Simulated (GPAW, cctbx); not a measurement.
# NaVF₃: does the functional change the density? PBE, LDA and r²SCAN

NaVF₃ in the cubic space group Pm3̄m, a = 4.099 Å. The same cell was run with PBE, LDA and r²SCAN in GPAW, and the bars show how far three structure factors of the conventional cell lie from those by PBE. The geometry is the one relaxed with PBE. The run is spin-polarised and started ferromagnetic. Core electrons are frozen as in free atoms, for r²SCAN as in those by PBE.

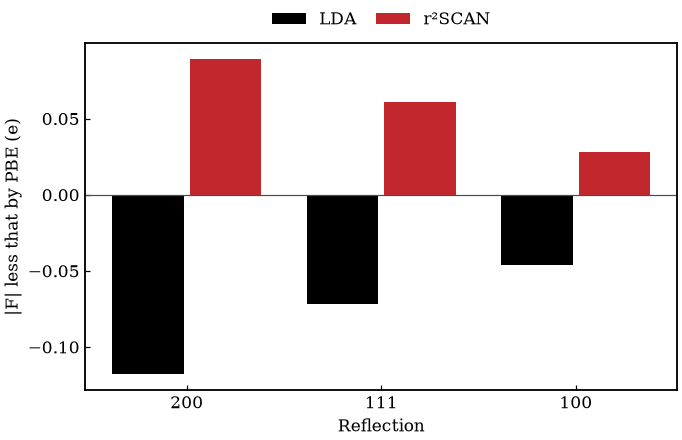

```
functional  F(200) (e)  F(111) (e)  F(100) (e)
       PBE      41.525      11.443      18.657
       LDA      41.407      11.371      18.611
    r²SCAN      41.614      11.504      18.685
```

The largest difference is −0.118 e, by LDA on 200. For comparison, bonding itself changes |F| of 200 by 0.532 e with PBE, so the choice of functional is a small correction to it. The structure is taken as given: this run doesn't tell whether it is the form that the compound takes at room conditions.

Unless a measurement is named, the values are calculated.

What the underlying runs cost (NaVF3), on shared hosts:

| program | run | level | atoms | k-mesh | cutoff | hardware | runs | wall time |
| --- | --- | --- | --- | --- | --- | --- | --- | --- |
| GPAW | SCF and density | PBE, spin-polarised | 5 | 5×5×5 | 550 eV | 4 MPI ranks of Arm Neoverse V1 | 1 | 13 s |
| cctbx | structure factors | – | – | – | – | 1 thread of Arm Neoverse V1 | 2 | 0.26 to 0.29 s each |
| GPAW | SCF and density | LDA, spin-polarised | 5 | 5×5×5 | 550 eV | 4 MPI ranks of Arm Neoverse V1 | 1 | 11 s |
| GPAW | SCF and density | r2SCAN, spin-polarised | 5 | 5×5×5 | 550 eV | 4 MPI ranks of Arm Neoverse V1 | 1 | 39 s |

Each time is that of one step. Some steps read the files of earlier runs, which need not all be listed here.
